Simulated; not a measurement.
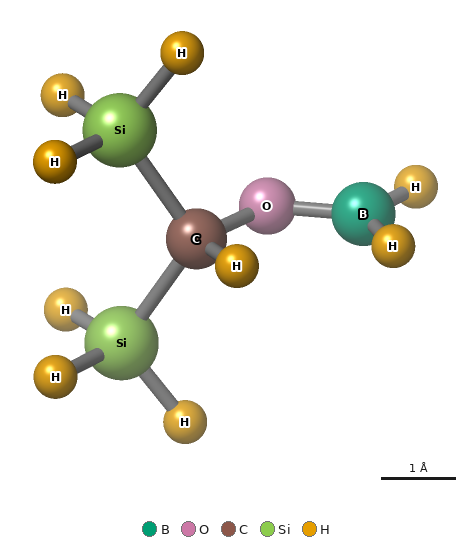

Figure 1. The structure as given in the input (ball-and-stick view, seen at a tilt). Bond lengths as drawn: B–H 1.17 to 1.18 Å, B–O 1.34 Å, C–H 1.11 Å, C–O 1.48 Å, C–Si 1.89 Å and H–Si 1.44 Å.

# Molecular dynamics of CH$_{9}$BOSi$_{2}$ (part 1 of 2)

System: CH$_{9}$BOSi$_{2}$.
Method: UKS PBE0-D4/STO-3G.

It belongs to a series of runs on one base structure; here: dynamics from the start.

### Input
```yaml
crystal:
  periodic: [false, false, false]
  atoms:
    - { symbol: B, position_ang: [-2.134016, 0.444676, 0.980068] }
    - { symbol: O, position_ang: [-1.316398, -0.1799, 0.119545] }
    - { symbol: C, position_ang: [0.129565, 0.147198, 0.138313] }
    - { symbol: Si, position_ang: [0.609086, 0.888963, -1.537066] }
    - { symbol: Si, position_ang: [1.10052, -1.420734, 0.569951] }
    - { symbol: H, position_ang: [-3.266346, 0.143844, 0.919154] }
    - { symbol: H, position_ang: [-1.744945, 1.243066, 1.749711] }
    - { symbol: H, position_ang: [0.317199, 0.902843, 0.922506] }
    - { symbol: H, position_ang: [-0.186167, 2.064234, -1.800552] }
    - { symbol: H, position_ang: [2.005326, 1.251286, -1.485612] }
    - { symbol: H, position_ang: [0.40521, -0.082598, -2.583797] }
    - { symbol: H, position_ang: [0.647084, -1.946664, 1.834806] }
    - { symbol: H, position_ang: [2.498053, -1.07312, 0.663899] }
    - { symbol: H, position_ang: [0.922829, -2.412294, -0.462125] }
magnetization:
  spin_polarized: true
basis:
  gaussian: { orbitals: STO-3G }
hamiltonian:
  xc: pbe0
  dispersion: d4
md:
  timestep: 0.5
  n_steps: 150
  ensemble: nve
  temperature: 1000.0
  initial_velocities: maxwell_boltzmann
  seed: 873244
```

Machine: 1 thread of Intel Xeon (Granite Rapids), 64 GiB of memory available, shared host.

Launch command:
```bash
dft run input.yaml --threads 1 --pin off --max-ram 2048MiB --backend cpu --events-out ev --progress --plain --runs-dir out
```

### Log
```
Engine: dft, x86_64-unknown-linux-gnu
Functional definition: PBE0
  parameter a = 0.25
  parameter kappa = 0.804
  parameter beta = 0.06672455060314922
  exchange = (1 - a)*pbe_x(kappa = kappa, mu = beta*pi^2/3) + a*exact_x
  correlation = pbe_c(beta = beta)
585 factors; integrals over basis functions are off by at most 1.4e-5 eV
mean field evaluation 1: about -19419.4886 eV, gradient 1.3e1 eV
mean field evaluation 2: about -19420.1516 eV, gradient 9.1e0 eV
mean field evaluation 4: about -19420.6583 eV, gradient 4.6e-1 eV
mean field evaluation 8: about -19420.6083 eV, gradient 2.0e-3 eV
mean field -19420.60827240 eV, -713.6941902495 hartree, gradient 8.6e-6 eV, S^2 0.000000; 0 other end points of the search recorded, 0 dependent functions left out
the calculation of the forces begins
reference -19420.60829127 eV, -713.6941909429 hartree; 28, 28 occupied and 14, 14 virtual orbitals, 585 factors
md step     0: t =     0.00 fs  T =  1000.0 K  F+E_penalty+E_count = -19420.88728299 eV  E_kin = 1.551120 eV  conserved = -19419.33616300 eV  (24 SCF iters)
these checks for a lower state are left out or cut short: starts, cluster_reference, orbital_swaps, neighbouring_geometries, increment
585 factors; integrals over basis functions are off by at most 1.4e-5 eV
mean field evaluation 16: about -19420.5433 eV, gradient 1.1e-1 eV
mean field -19420.54340257 eV, -713.6918063275 hartree, gradient 2.0e-5 eV, S^2 0.000000; 0 other end points of the search recorded, 0 dependent functions left out
the calculation of the forces begins
reference -19420.54342152 eV, -713.6918070238 hartree; 28, 28 occupied and 14, 14 virtual orbitals, 585 factors
md step     1: t =     0.50 fs  T =   959.3 K  F+E_penalty+E_count = -19420.82206895 eV  E_kin = 1.487994 eV  conserved = -19419.33407477 eV  (29 SCF iters, 3 dispersion substeps)
[... from here on the SCF iterations and repeated set-up lines of each step are left out, up to the last step ...]
md step     2: t =     1.00 fs  T =   851.3 K  F+E_penalty+E_count = -19420.65117137 eV  E_kin = 1.320431 eV  conserved = -19419.33074054 eV  (29 SCF iters, 3 dispersion substeps)
md step     3: t =     1.50 fs  T =   707.0 K  F+E_penalty+E_count = -19420.42391505 eV  E_kin = 1.096713 eV  conserved = -19419.32720216 eV  (29 SCF iters, 3 dispersion substeps)
md step     4: t =     2.00 fs  T =   560.7 K  F+E_penalty+E_count = -19420.19413249 eV  E_kin = 0.869779 eV  conserved = -19419.32435390 eV  (28 SCF iters, 3 dispersion substeps)
md step     5: t =     2.50 fs  T =   440.5 K  F+E_penalty+E_count = -19420.00595352 eV  E_kin = 0.683241 eV  conserved = -19419.32271233 eV  (28 SCF iters, 3 dispersion substeps)
md step     6: t =     3.00 fs  T =   363.0 K  F+E_penalty+E_count = -19419.88540063 eV  E_kin = 0.563122 eV  conserved = -19419.32227913 eV  (23 SCF iters, 3 dispersion substeps)
md step     7: t =     3.50 fs  T =   333.4 K  F+E_penalty+E_count = -19419.83982957 eV  E_kin = 0.517129 eV  conserved = -19419.32270081 eV  (23 SCF iters, 3 dispersion substeps)
md step     8: t =     4.00 fs  T =   347.6 K  F+E_penalty+E_count = -19419.86286298 eV  E_kin = 0.539236 eV  conserved = -19419.32362668 eV  (23 SCF iters, 3 dispersion substeps)
md step     9: t =     4.50 fs  T =   396.3 K  F+E_penalty+E_count = -19419.93965081 eV  E_kin = 0.614725 eV  conserved = -19419.32492592 eV  (29 SCF iters, 3 dispersion substeps)
md step    10: t =     5.00 fs  T =   465.8 K  F+E_penalty+E_count = -19420.04921363 eV  E_kin = 0.722580 eV  conserved = -19419.32663340 eV  (29 SCF iters, 3 dispersion substeps)
md step    11: t =     5.50 fs  T =   538.9 K  F+E_penalty+E_count = -19420.16456814 eV  E_kin = 0.835829 eV  conserved = -19419.32873873 eV  (29 SCF iters, 3 dispersion substeps)
md step    12: t =     6.00 fs  T =   594.9 K  F+E_penalty+E_count = -19420.25367831 eV  E_kin = 0.922711 eV  conserved = -19419.33096727 eV  (29 SCF iters, 3 dispersion substeps)
md step    13: t =     6.50 fs  T =   613.6 K  F+E_penalty+E_count = -19420.28438600 eV  E_kin = 0.951737 eV  conserved = -19419.33264856 eV  (29 SCF iters, 3 dispersion substeps)
md step    14: t =     7.00 fs  T =   581.6 K  F+E_penalty+E_count = -19420.23499274 eV  E_kin = 0.902177 eV  conserved = -19419.33281582 eV  (29 SCF iters, 3 dispersion substeps)
md step    15: t =     7.50 fs  T =   501.4 K  F+E_penalty+E_count = -19420.10845337 eV  E_kin = 0.777717 eV  conserved = -19419.33073680 eV  (29 SCF iters, 3 dispersion substeps)
md step    16: t =     8.00 fs  T =   396.5 K  F+E_penalty+E_count = -19419.94187934 eV  E_kin = 0.615090 eV  conserved = -19419.32678930 eV  (29 SCF iters, 3 dispersion substeps)
md step    17: t =     8.50 fs  T =   307.0 K  F+E_penalty+E_count = -19419.79899164 eV  E_kin = 0.476146 eV  conserved = -19419.32284571 eV  (25 SCF iters, 3 dispersion substeps)
md step    18: t =     9.00 fs  T =   271.0 K  F+E_penalty+E_count = -19419.74147164 eV  E_kin = 0.420329 eV  conserved = -19419.32114268 eV  (27 SCF iters, 3 dispersion substeps)
md step    19: t =     9.50 fs  T =   305.4 K  F+E_penalty+E_count = -19419.79611215 eV  E_kin = 0.473687 eV  conserved = -19419.32242565 eV  (29 SCF iters, 3 dispersion substeps)
md step    20: t =    10.00 fs  T =   398.4 K  F+E_penalty+E_count = -19419.94355936 eV  E_kin = 0.617997 eV  conserved = -19419.32556268 eV  (28 SCF iters, 3 dispersion substeps)
md step    21: t =    10.50 fs  T =   519.3 K  F+E_penalty+E_count = -19420.13438953 eV  E_kin = 0.805561 eV  conserved = -19419.32882845 eV  (29 SCF iters, 3 dispersion substeps)
md step    22: t =    11.00 fs  T =   634.4 K  F+E_penalty+E_count = -19420.31507645 eV  E_kin = 0.983998 eV  conserved = -19419.33107823 eV  (29 SCF iters, 3 dispersion substeps)
md step    23: t =    11.50 fs  T =   718.4 K  F+E_penalty+E_count = -19420.44637745 eV  E_kin = 1.114370 eV  conserved = -19419.33200792 eV  (29 SCF iters, 3 dispersion substeps)
md step    24: t =    12.00 fs  T =   759.0 K  F+E_penalty+E_count = -19420.50924110 eV  E_kin = 1.177372 eV  conserved = -19419.33186880 eV  (28 SCF iters, 3 dispersion substeps)
md step    25: t =    12.50 fs  T =   754.9 K  F+E_penalty+E_count = -19420.50196955 eV  E_kin = 1.170918 eV  conserved = -19419.33105114 eV  (27 SCF iters, 3 dispersion substeps)
md step    26: t =    13.00 fs  T =   712.3 K  F+E_penalty+E_count = -19420.43468227 eV  E_kin = 1.104861 eV  conserved = -19419.32982115 eV  (27 SCF iters, 3 dispersion substeps)
md step    27: t =    13.50 fs  T =   642.6 K  F+E_penalty+E_count = -19420.32507520 eV  E_kin = 0.996755 eV  conserved = -19419.32832010 eV  (29 SCF iters, 3 dispersion substeps)
md step    28: t =    14.00 fs  T =   560.3 K  F+E_penalty+E_count = -19420.19579288 eV  E_kin = 0.869094 eV  conserved = -19419.32669876 eV  (29 SCF iters, 3 dispersion substeps)
md step    29: t =    14.50 fs  T =   481.3 K  F+E_penalty+E_count = -19420.07176866 eV  E_kin = 0.746577 eV  conserved = -19419.32519140 eV  (29 SCF iters, 3 dispersion substeps)
md step    30: t =    15.00 fs  T =   420.6 K  F+E_penalty+E_count = -19419.97649267 eV  E_kin = 0.652428 eV  conserved = -19419.32406468 eV  (28 SCF iters, 3 dispersion substeps)
md step    31: t =    15.50 fs  T =   389.4 K  F+E_penalty+E_count = -19419.92763848 eV  E_kin = 0.604063 eV  conserved = -19419.32357572 eV  (29 SCF iters, 3 dispersion substeps)
md step    32: t =    16.00 fs  T =   392.7 K  F+E_penalty+E_count = -19419.93301470 eV  E_kin = 0.609123 eV  conserved = -19419.32389185 eV  (22 SCF iters, 3 dispersion substeps)
md step    33: t =    16.50 fs  T =   427.4 K  F+E_penalty+E_count = -19419.98798524 eV  E_kin = 0.662942 eV  conserved = -19419.32504281 eV  (28 SCF iters, 3 dispersion substeps)
md step    34: t =    17.00 fs  T =   482.5 K  F+E_penalty+E_count = -19420.07524991 eV  E_kin = 0.748394 eV  conserved = -19419.32685591 eV  (28 SCF iters, 3 dispersion substeps)
md step    35: t =    17.50 fs  T =   540.9 K  F+E_penalty+E_count = -19420.16793149 eV  E_kin = 0.839043 eV  conserved = -19419.32888883 eV  (25 SCF iters, 3 dispersion substeps)
md step    36: t =    18.00 fs  T =   584.3 K  F+E_penalty+E_count = -19420.23675803 eV  E_kin = 0.906304 eV  conserved = -19419.33045400 eV  (29 SCF iters, 3 dispersion substeps)
md step    37: t =    18.50 fs  T =   599.4 K  F+E_penalty+E_count = -19420.26056275 eV  E_kin = 0.929664 eV  conserved = -19419.33089847 eV  (29 SCF iters, 3 dispersion substeps)
md step    38: t =    19.00 fs  T =   583.7 K  F+E_penalty+E_count = -19420.23556429 eV  E_kin = 0.905416 eV  conserved = -19419.33014790 eV  (29 SCF iters, 3 dispersion substeps)
md step    39: t =    19.50 fs  T =   545.9 K  F+E_penalty+E_count = -19420.17574513 eV  E_kin = 0.846774 eV  conserved = -19419.32897065 eV  (29 SCF iters, 3 dispersion substeps)
md step    40: t =    20.00 fs  T =   498.5 K  F+E_penalty+E_count = -19420.10143255 eV  E_kin = 0.773175 eV  conserved = -19419.32825781 eV  (29 SCF iters, 3 dispersion substeps)
md step    41: t =    20.50 fs  T =   450.4 K  F+E_penalty+E_count = -19420.02655576 eV  E_kin = 0.698622 eV  conserved = -19419.32793406 eV  (29 SCF iters, 3 dispersion substeps)
md step    42: t =    21.00 fs  T =   407.4 K  F+E_penalty+E_count = -19419.95906339 eV  E_kin = 0.631878 eV  conserved = -19419.32718512 eV  (29 SCF iters, 3 dispersion substeps)
md step    43: t =    21.50 fs  T =   377.4 K  F+E_penalty+E_count = -19419.91128449 eV  E_kin = 0.585446 eV  conserved = -19419.32583849 eV  (29 SCF iters, 3 dispersion substeps)
md step    44: t =    22.00 fs  T =   372.1 K  F+E_penalty+E_count = -19419.90195953 eV  E_kin = 0.577121 eV  conserved = -19419.32483869 eV  (28 SCF iters, 3 dispersion substeps)
md step    45: t =    22.50 fs  T =   398.6 K  F+E_penalty+E_count = -19419.94350450 eV  E_kin = 0.618315 eV  conserved = -19419.32518919 eV  (29 SCF iters, 3 dispersion substeps)
md step    46: t =    23.00 fs  T =   452.2 K  F+E_penalty+E_count = -19420.02830501 eV  E_kin = 0.701418 eV  conserved = -19419.32688710 eV  (29 SCF iters, 3 dispersion substeps)
md step    47: t =    23.50 fs  T =   515.5 K  F+E_penalty+E_count = -19420.12869724 eV  E_kin = 0.799676 eV  conserved = -19419.32902093 eV  (29 SCF iters, 3 dispersion substeps)
md step    48: t =    24.00 fs  T =   567.2 K  F+E_penalty+E_count = -19420.21028069 eV  E_kin = 0.879752 eV  conserved = -19419.33052874 eV  (28 SCF iters, 3 dispersion substeps)
md step    49: t =    24.50 fs  T =   591.1 K  F+E_penalty+E_count = -19420.24775037 eV  E_kin = 0.916900 eV  conserved = -19419.33084995 eV  (29 SCF iters, 3 dispersion substeps)
md step    50: t =    25.00 fs  T =   582.6 K  F+E_penalty+E_count = -19420.23372039 eV  E_kin = 0.903678 eV  conserved = -19419.33004268 eV  (29 SCF iters, 3 dispersion substeps)
md step    51: t =    25.50 fs  T =   547.9 K  F+E_penalty+E_count = -19420.17838002 eV  E_kin = 0.849825 eV  conserved = -19419.32855548 eV  (29 SCF iters, 3 dispersion substeps)
md step    52: t =    26.00 fs  T =   500.4 K  F+E_penalty+E_count = -19420.10304677 eV  E_kin = 0.776108 eV  conserved = -19419.32693920 eV  (28 SCF iters, 3 dispersion substeps)
md step    53: t =    26.50 fs  T =   455.2 K  F+E_penalty+E_count = -19420.03176581 eV  E_kin = 0.706096 eV  conserved = -19419.32566942 eV  (25 SCF iters, 3 dispersion substeps)
md step    54: t =    27.00 fs  T =   424.7 K  F+E_penalty+E_count = -19419.98384645 eV  E_kin = 0.658786 eV  conserved = -19419.32506021 eV  (28 SCF iters, 3 dispersion substeps)
md step    55: t =    27.50 fs  T =   414.9 K  F+E_penalty+E_count = -19419.96884967 eV  E_kin = 0.643618 eV  conserved = -19419.32523140 eV  (29 SCF iters, 3 dispersion substeps)
md step    56: t =    28.00 fs  T =   424.6 K  F+E_penalty+E_count = -19419.98471247 eV  E_kin = 0.658633 eV  conserved = -19419.32607974 eV  (29 SCF iters, 3 dispersion substeps)
md step    57: t =    28.50 fs  T =   446.3 K  F+E_penalty+E_count = -19420.01947454 eV  E_kin = 0.692223 eV  conserved = -19419.32725107 eV  (29 SCF iters, 3 dispersion substeps)
md step    58: t =    29.00 fs  T =   469.8 K  F+E_penalty+E_count = -19420.05687825 eV  E_kin = 0.728697 eV  conserved = -19419.32818090 eV  (30 SCF iters, 3 dispersion substeps)
md step    59: t =    29.50 fs  T =   487.7 K  F+E_penalty+E_count = -19420.08488043 eV  E_kin = 0.756541 eV  conserved = -19419.32833914 eV  (29 SCF iters, 3 dispersion substeps)
md step    60: t =    30.00 fs  T =   499.9 K  F+E_penalty+E_count = -19420.10313947 eV  E_kin = 0.775453 eV  conserved = -19419.32768632 eV  (30 SCF iters, 3 dispersion substeps)
md step    61: t =    30.50 fs  T =   513.2 K  F+E_penalty+E_count = -19420.12293023 eV  E_kin = 0.795975 eV  conserved = -19419.32695500 eV  (28 SCF iters, 3 dispersion substeps)
md step    62: t =    31.00 fs  T =   534.4 K  F+E_penalty+E_count = -19420.15611071 eV  E_kin = 0.828945 eV  conserved = -19419.32716533 eV  (28 SCF iters, 3 dispersion substeps)
md step    63: t =    31.50 fs  T =   562.1 K  F+E_penalty+E_count = -19420.20047523 eV  E_kin = 0.871868 eV  conserved = -19419.32860724 eV  (29 SCF iters, 3 dispersion substeps)
md step    64: t =    32.00 fs  T =   583.6 K  F+E_penalty+E_count = -19420.23565557 eV  E_kin = 0.905200 eV  conserved = -19419.33045581 eV  (29 SCF iters, 3 dispersion substeps)
md step    65: t =    32.50 fs  T =   582.5 K  F+E_penalty+E_count = -19420.23493452 eV  E_kin = 0.903480 eV  conserved = -19419.33145413 eV  (29 SCF iters, 3 dispersion substeps)
md step    66: t =    33.00 fs  T =   549.8 K  F+E_penalty+E_count = -19420.18362866 eV  E_kin = 0.852794 eV  conserved = -19419.33083488 eV  (28 SCF iters, 3 dispersion substeps)
md step    67: t =    33.50 fs  T =   491.2 K  F+E_penalty+E_count = -19420.09063436 eV  E_kin = 0.761850 eV  conserved = -19419.32878473 eV  (28 SCF iters, 3 dispersion substeps)
md step    68: t =    34.00 fs  T =   425.2 K  F+E_penalty+E_count = -19419.98589315 eV  E_kin = 0.659569 eV  conserved = -19419.32632417 eV  (28 SCF iters, 3 dispersion substeps)
md step    69: t =    34.50 fs  T =   374.4 K  F+E_penalty+E_count = -19419.90547754 eV  E_kin = 0.580813 eV  conserved = -19419.32466465 eV  (29 SCF iters, 3 dispersion substeps)
md step    70: t =    35.00 fs  T =   354.1 K  F+E_penalty+E_count = -19419.87368969 eV  E_kin = 0.549229 eV  conserved = -19419.32446090 eV  (29 SCF iters, 3 dispersion substeps)
md step    71: t =    35.50 fs  T =   366.0 K  F+E_penalty+E_count = -19419.89315662 eV  E_kin = 0.567674 eV  conserved = -19419.32548255 eV  (25 SCF iters, 3 dispersion substeps)
md step    72: t =    36.00 fs  T =   400.2 K  F+E_penalty+E_count = -19419.94771115 eV  E_kin = 0.620762 eV  conserved = -19419.32694952 eV  (29 SCF iters, 3 dispersion substeps)
md step    73: t =    36.50 fs  T =   442.0 K  F+E_penalty+E_count = -19420.01374059 eV  E_kin = 0.685632 eV  conserved = -19419.32810866 eV  (29 SCF iters, 3 dispersion substeps)
md step    74: t =    37.00 fs  T =   479.0 K  F+E_penalty+E_count = -19420.07155782 eV  E_kin = 0.742924 eV  conserved = -19419.32863333 eV  (29 SCF iters, 3 dispersion substeps)
md step    75: t =    37.50 fs  T =   504.2 K  F+E_penalty+E_count = -19420.11076421 eV  E_kin = 0.782119 eV  conserved = -19419.32864477 eV  (29 SCF iters, 3 dispersion substeps)
md step    76: t =    38.00 fs  T =   516.1 K  F+E_penalty+E_count = -19420.12897582 eV  E_kin = 0.800491 eV  conserved = -19419.32848527 eV  (28 SCF iters, 3 dispersion substeps)
md step    77: t =    38.50 fs  T =   514.9 K  F+E_penalty+E_count = -19420.12708079 eV  E_kin = 0.798628 eV  conserved = -19419.32845280 eV  (29 SCF iters, 3 dispersion substeps)
md step    78: t =    39.00 fs  T =   500.6 K  F+E_penalty+E_count = -19420.10503534 eV  E_kin = 0.776417 eV  conserved = -19419.32861876 eV  (29 SCF iters, 3 dispersion substeps)
md step    79: t =    39.50 fs  T =   472.2 K  F+E_penalty+E_count = -19420.06110009 eV  E_kin = 0.732398 eV  conserved = -19419.32870219 eV  (29 SCF iters, 3 dispersion substeps)
md step    80: t =    40.00 fs  T =   430.4 K  F+E_penalty+E_count = -19419.99582371 eV  E_kin = 0.667597 eV  conserved = -19419.32822662 eV  (29 SCF iters, 3 dispersion substeps)
md step    81: t =    40.50 fs  T =   381.7 K  F+E_penalty+E_count = -19419.91894577 eV  E_kin = 0.592130 eV  conserved = -19419.32681592 eV  (29 SCF iters, 3 dispersion substeps)
md step    82: t =    41.00 fs  T =   341.3 K  F+E_penalty+E_count = -19419.85409981 eV  E_kin = 0.529360 eV  conserved = -19419.32474007 eV  (29 SCF iters, 3 dispersion substeps)
md step    83: t =    41.50 fs  T =   329.3 K  F+E_penalty+E_count = -19419.83383932 eV  E_kin = 0.510721 eV  conserved = -19419.32311800 eV  (29 SCF iters, 3 dispersion substeps)
md step    84: t =    42.00 fs  T =   360.6 K  F+E_penalty+E_count = -19419.88263869 eV  E_kin = 0.559361 eV  conserved = -19419.32327723 eV  (29 SCF iters, 3 dispersion substeps)
md step    85: t =    42.50 fs  T =   433.4 K  F+E_penalty+E_count = -19419.99775574 eV  E_kin = 0.672217 eV  conserved = -19419.32553864 eV  (28 SCF iters, 3 dispersion substeps)
md step    86: t =    43.00 fs  T =   526.1 K  F+E_penalty+E_count = -19420.14491031 eV  E_kin = 0.816112 eV  conserved = -19419.32879866 eV  (28 SCF iters, 3 dispersion substeps)
md step    87: t =    43.50 fs  T =   607.9 K  F+E_penalty+E_count = -19420.27445255 eV  E_kin = 0.943000 eV  conserved = -19419.33145304 eV  (29 SCF iters, 3 dispersion substeps)
md step    88: t =    44.00 fs  T =   652.9 K  F+E_penalty+E_count = -19420.34522134 eV  E_kin = 1.012686 eV  conserved = -19419.33253507 eV  (29 SCF iters, 3 dispersion substeps)
md step    89: t =    44.50 fs  T =   649.6 K  F+E_penalty+E_count = -19420.33964281 eV  E_kin = 1.007624 eV  conserved = -19419.33201879 eV  (24 SCF iters, 3 dispersion substeps)
md step    90: t =    45.00 fs  T =   602.7 K  F+E_penalty+E_count = -19420.26516159 eV  E_kin = 0.934808 eV  conserved = -19419.33035342 eV  (29 SCF iters, 3 dispersion substeps)
md step    91: t =    45.50 fs  T =   528.5 K  F+E_penalty+E_count = -19420.14780438 eV  E_kin = 0.819762 eV  conserved = -19419.32804264 eV  (29 SCF iters, 3 dispersion substeps)
md step    92: t =    46.00 fs  T =   450.2 K  F+E_penalty+E_count = -19420.02398909 eV  E_kin = 0.698376 eV  conserved = -19419.32561286 eV  (29 SCF iters, 3 dispersion substeps)
md step    93: t =    46.50 fs  T =   391.9 K  F+E_penalty+E_count = -19419.93166502 eV  E_kin = 0.607944 eV  conserved = -19419.32372086 eV  (27 SCF iters, 3 dispersion substeps)
md step    94: t =    47.00 fs  T =   371.9 K  F+E_penalty+E_count = -19419.89990704 eV  E_kin = 0.576899 eV  conserved = -19419.32300814 eV  (29 SCF iters, 3 dispersion substeps)
md step    95: t =    47.50 fs  T =   396.8 K  F+E_penalty+E_count = -19419.93925952 eV  E_kin = 0.615520 eV  conserved = -19419.32373973 eV  (29 SCF iters, 3 dispersion substeps)
md step    96: t =    48.00 fs  T =   459.2 K  F+E_penalty+E_count = -19420.03790683 eV  E_kin = 0.712305 eV  conserved = -19419.32560178 eV  (28 SCF iters, 3 dispersion substeps)
md step    97: t =    48.50 fs  T =   540.6 K  F+E_penalty+E_count = -19420.16641335 eV  E_kin = 0.838522 eV  conserved = -19419.32789114 eV  (28 SCF iters, 3 dispersion substeps)
md step    98: t =    49.00 fs  T =   617.9 K  F+E_penalty+E_count = -19420.28836632 eV  E_kin = 0.958469 eV  conserved = -19419.32989763 eV  (29 SCF iters, 3 dispersion substeps)
md step    99: t =    49.50 fs  T =   670.7 K  F+E_penalty+E_count = -19420.37143567 eV  E_kin = 1.040288 eV  conserved = -19419.33114750 eV  (29 SCF iters, 3 dispersion substeps)
md step   100: t =    50.00 fs  T =   685.7 K  F+E_penalty+E_count = -19420.39509812 eV  E_kin = 1.063669 eV  conserved = -19419.33142904 eV  (29 SCF iters, 3 dispersion substeps)
md step   101: t =    50.50 fs  T =   660.0 K  F+E_penalty+E_count = -19420.35446326 eV  E_kin = 1.023770 eV  conserved = -19419.33069277 eV  (29 SCF iters, 3 dispersion substeps)
md step   102: t =    51.00 fs  T =   600.9 K  F+E_penalty+E_count = -19420.26111651 eV  E_kin = 0.932045 eV  conserved = -19419.32907151 eV  (29 SCF iters, 3 dispersion substeps)
```

Time and hardware: the PBE0-D4/STO-3G dynamics run behind this (14 atoms in its input) took 6.4 min of wall time on one thread of Intel Xeon 6975P-C (Granite Rapids). The machine was shared, so the time is rough. The program was a development build.
